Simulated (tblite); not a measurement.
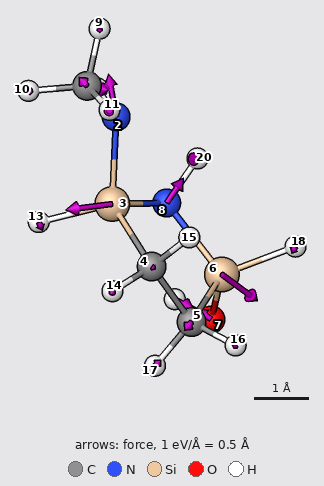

Starting geometry of C3H12N2OSi2 with the computed forces as purple arrows. Style: ball-and-stick. Shown from a free direction.

Theory: GFN2-xTB geometry optimisation, gas phase (tblite 0.8.0). 

> What follows when this structure is relaxed?

It isn't relaxed: the largest force vector, on a Si atom, is 2.24 eV/Å. The final displacements have little in common with the starting forces (cosine between the two patterns 0.26). The atom that moves furthest after the best rigid fit is an H atom (1.08 Å). By element the largest moves are H 1.08 Å, O 0.39 Å, N 0.25 Å, C 0.22 Å, Si 0.19 Å. Among the contacts that change: N–Si 1.690 → 1.721 Å, H–O 0.979 → 0.954 Å, O–Si 1.653 → 1.630 Å, H–Si 1.480 → 1.457 Å. Among the angles between lasting bonds that change: Si–N–H 105.3° → 121.8°, Si–N–H 106.6° → 121.1°, Si–N–Si 104.2° → 116.5°. Among other motions, torsion angles change about O–Si by about 55°. After 118 geometry steps the energy has fallen by 0.672 eV. The run took 1.8 s on 1 thread of Arm Neoverse N1, with other jobs on the host.
